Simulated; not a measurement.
# B_C in SiC: formation energy and charge states

B on a C site (B_C) in SiC (F4̄3m), in a supercell of 54 atoms. The total energies were computed with r²SCAN. Formation energies are given with chemical potentials of the pure elements. For C that is the C-rich limit. Other conditions shift all charge states alike, by an amount that depends on the compounds of B too. The solid line is the lowest formation energy, dotted lines continue each charge state, and the slope is the charge.

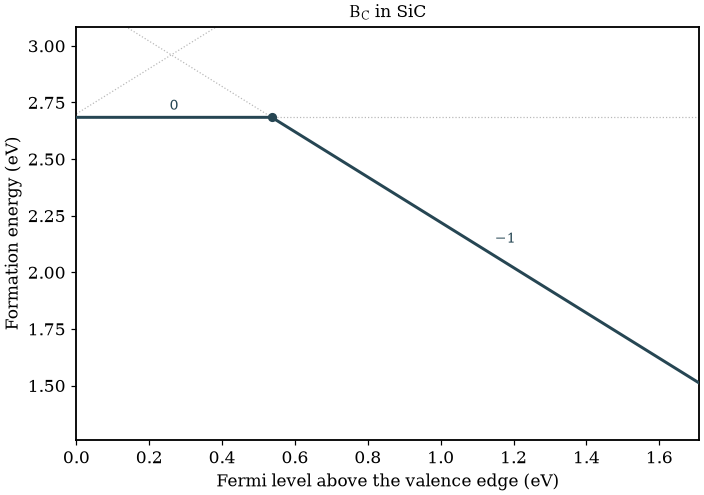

## Questions

1. Which charge state is the lowest with the Fermi level 0.3 eV above the valence edge, and what does the defect cost there?
2. Where is the level ε(0/−1)?
3. Does it act as a donor or an acceptor when the Fermi level is in the middle of the gap?

## Answers

1. 0, at 2.68 eV.
2. 0.54 eV above the valence edge, which is 1.17 eV below the conduction edge.
3. As an acceptor: it is negatively charged.

Charge states from +1 to −1 were run. Charged states carry corrections for the periodic images and the potential's zero, of up to 0.24 eV. The gap is 1.71 eV in r²SCAN, as a rule still less than the measured one. The chemical potential of B is that of the pure element; where a compound with the host's elements holds it more firmly, the true limit is lower, which raises all these energies alike and leaves the levels alone.

Measured cost of this study's runs, whether or not they are used above, all on 4 threads of Arm Neoverse V1, shared host:

| run | level | formula | atoms | charge | k-mesh | cutoff | runs | wall time |
| --- | --- | --- | --- | --- | --- | --- | --- | --- |
| relaxation of atoms | r2SCAN | Si27BC26 | 54 | -1 | 2×2×2 | 500 eV | 1 | 2 min |
| relaxation of atoms | r2SCAN, spin-polarised | Si27BC26 | 54 | 0 | 2×2×2 | 500 eV | 1 | 8 min |
| relaxation of atoms | r2SCAN | Si27BC26 | 54 | +1 | 2×2×2 | 500 eV | 1 | 3.5 min |
| relaxation of atoms | r2SCAN, spin-polarised | Si27BC26 | 54 | +1 | 2×2×2 | 500 eV | 1 | 5.2 min |
| relaxation of atoms | r2SCAN | SiC | 2 | 0 | 6×6×6 | 500 eV | 1 | 1.1 s |
| SCF, from a saved state | r2SCAN | Si27BC26 | 54 | -1 | 2×2×2 | 500 eV | 1 | 25 s |
| SCF, from a saved state | r2SCAN, spin-polarised | Si27BC26 | 54 | 0 | 2×2×2 | 500 eV | 3 | 1.8 to 14 min each |
| SCF and fields at the nuclei, from a saved state | r2SCAN, spin-polarised | Si27BC26 | 54 | 0 | 2×2×2 | 500 eV | 1 | 49 s |
| SCF, from a saved state | r2SCAN | Si27BC26 | 54 | +1 | 2×2×2 | 500 eV | 1 | 23 s |
| SCF and fields at the nuclei, from a saved state | r2SCAN, spin-polarised | Si27BC26 | 54 | +1 | 2×2×2 | 500 eV | 1 | 55 s |
| SCF and bands | r2SCAN | SiC | 2 | 0 | 6×6×6 | 500 eV | 1 | 1.9 s |
| place-levels (post-processing) | r2SCAN | Si27BC26 | 54 | 0 | – | – | 1 | 0.44 s |

Each time is that of one step. Some steps read the files of earlier runs, which need not all be listed here.
